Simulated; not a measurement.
# Calculations on BH3F

### Relaxation

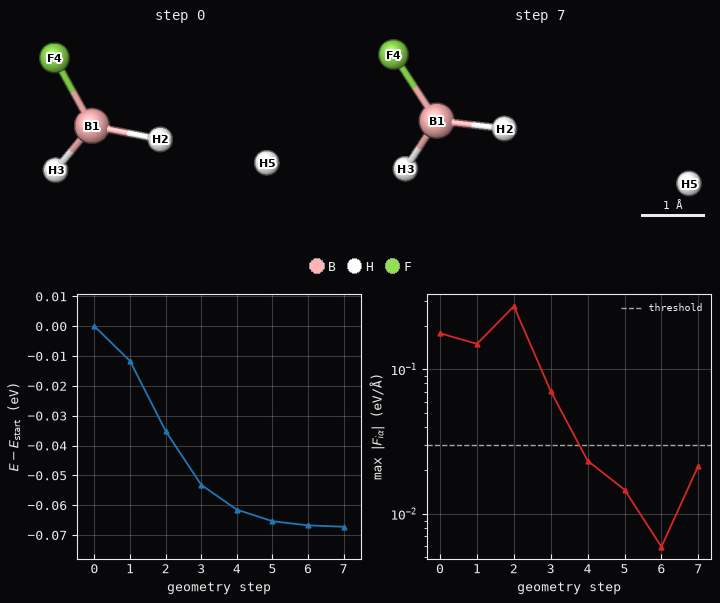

First and last geometry of a relaxation of BH₃F (multiplicity 2), with the history of the run. Style: ball-and-stick. Shown at a tilt.

The run was meant to prepare an end point of a later path (reaction) calculation, from a guessed geometry; whether the relaxed structure still is that end point isn't judged here.

Theory: UKS PBE0/def2-mTZVP. Settings: collinear spin; force threshold 0.03 eV/Å; at most 50 steps.

Did the run converge, and what did it change?

Answer. It converged. After 7 geometry steps the energy has fallen by 0.067 eV. The largest force component goes from 0.18 to 0.022 eV/Å. H5 moves most after the best rigid fit: 1.09 Å. Largest moves by element: H 1.09 Å, F 0.37 Å, B 0.27 Å.

### Relaxation

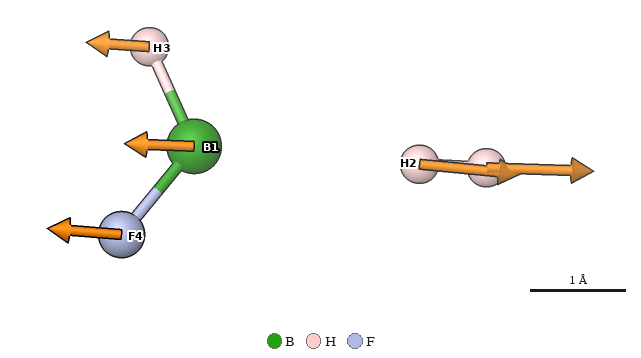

A relaxation of BH3F (multiplicity 2). The starting structure is drawn; orange arrows show the displacements, magnified 2 times. The two geometries are superimposed by the best rigid fit.

Style: ball-and-stick. Shown at a tilt.

The run was meant to prepare an end point of a later path (reaction) calculation, from a guessed geometry; whether the relaxed structure still is that end point isn't judged here.

Theory: UKS PBE0/def2-mTZVP. Set-up: collinear spin; force threshold 0.03 eV/Å; at most 50 steps.

Question: Atoms of which element are displaced furthest, and by how much?

Answer: Hydrogen: up to 0.58 Å, against 0.40 Å for fluorine.

Question: What did the optimiser do to the structure, and how much energy did it gain?

Answer: Over 6 accepted moves (7 points after the start) the energy falls by 8.04 kJ/mol. The largest force component goes from 1.6 to 0.0032 eV/Å. The line search rejected the trial step at point 3 of the run, counted from 0. An H atom moves most after the best rigid fit: 0.58 Å. By element the largest moves are H 0.58 Å, F 0.40 Å, B 0.38 Å. Near-neighbour distances that change, for instance: H–H 0.712 → 0.745 Å. Cost: 7.6 s on 1 thread of AMD EPYC 7R43 64-Core Processor (Zen 3), on a shared host, peak memory 0.13 GiB.

Limits of the set-up: the start holds two separate molecules, 2.4 Å apart at their closest, whose relative position is a soft coordinate and is computed without a dispersion correction.

### Path

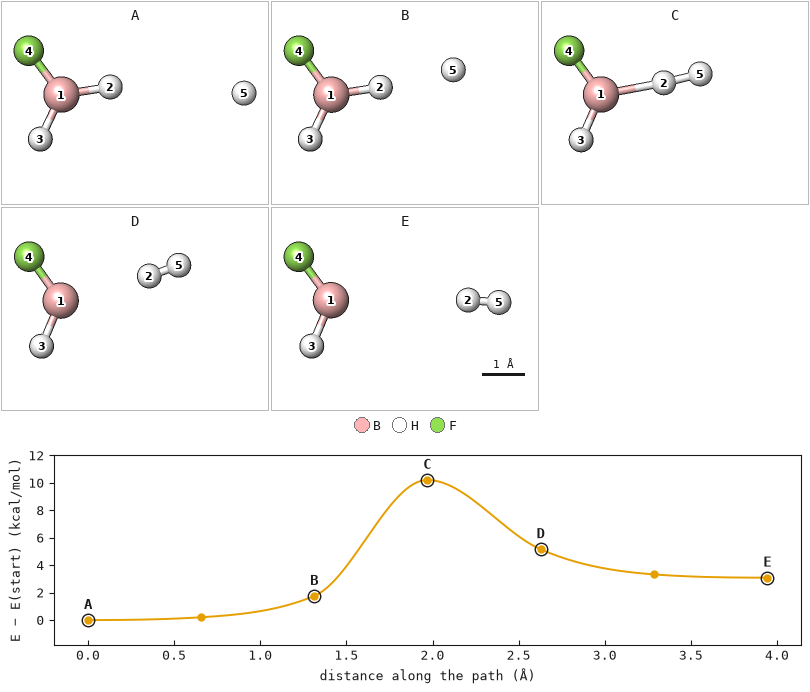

NEB run on BH$_{3}$F (multiplicity 2), made up at the start of BH2F and H. Images are numbered from 0 (start) to 6 (end). Frames A to E are images 0, 2, 3, 4, 6. A ball-and-stick model, seen at a tilt.

Computed with UKS PBE0/def2-mTZVP. Run with 5 movable images; climbing image; force threshold 0.05 eV/Å; iteration limit 60; starting path through a guess of the saddle point.

**Describe the mechanism and the energy profile.**

A hydrogen atom shifts from one atom to another. Breaking: B1–H2 (1.19 → 1.54 at the top → 3.32 Å). Forming: H2–H5 (3.24 → 0.91 at the top → 0.75 Å). The energy climbs by 10.2 kcal/mol to image 3 and then falls by 7.1 kcal/mol, so the end point sits at +3.1 kcal/mol. The band converged in 9 iterations. The largest component of the band force went from 2.5 to 0.046 eV/Å. The climbing image converged on the top of the path. Its vibrational analysis gives 2 imaginary modes over 30i cm⁻¹, so it isn't confirmed as a transition state.

Limits of the set-up: the start holds two separate molecules, 3.2 Å apart at their closest, whose relative position is a soft coordinate and is computed without a dispersion correction.

Cost: 43 s on 1 thread of AMD EPYC 7R43 64-Core Processor (Zen 3), with other jobs on the host, peak memory 0.11 GiB.
